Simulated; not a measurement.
# arsenene bilayer: electron bands in an electric field

Arsenene bilayer, a = 3.580 Å in the plane. A PBE calculation by the program (a plane-wave cutoff of 420 eV and 18 × 18 × 1 k-points). The field stands at right angles to the layer. Each panel has its zero at its own valence-band top.

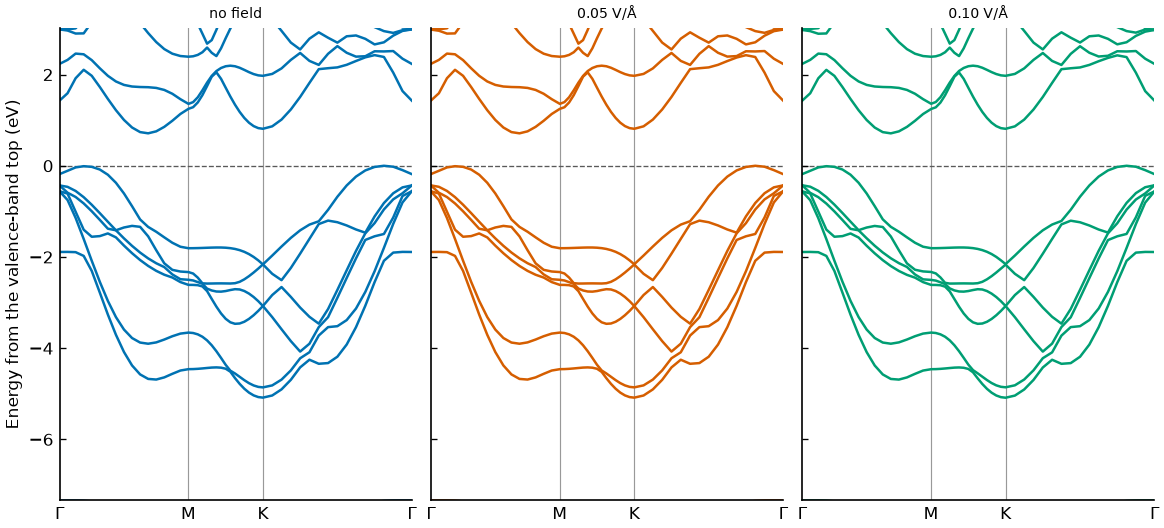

| field | gap on the path (eV) | smallest vertical gap (eV) | valence top | conduction bottom |
| --- | --- | --- | --- | --- |
| no field | 0.71 | 1.59 | between Γ and K (about 19 % of the way from Γ) | between M and Γ (about 31 % of the way from M) |
| 0.05 V/Å | 0.71 | 1.59 | between Γ and K (about 19 % of the way from Γ) | between M and Γ (about 31 % of the way from M) |
| 0.10 V/Å | 0.71 | 1.59 | between Γ and K (about 19 % of the way from Γ) | between M and Γ (about 31 % of the way from M) |

The gap on this path changes by less than 0.01 eV. Gaps from PBE tend to fall short of measured ones, often by a third or more. Spin–orbit coupling isn't included.

Run times and hardware (PBE-D3(BJ), As, 4 atoms, k-mesh 18×18×1, cutoff 420 eV), all on 4 threads of Arm Neoverse V2, shared host:

| run | runs | wall time |
| --- | --- | --- |
| SCF, bands and DOS | 1 | 23 s |
| SCF and bands | 2 | 14 to 15 s each |
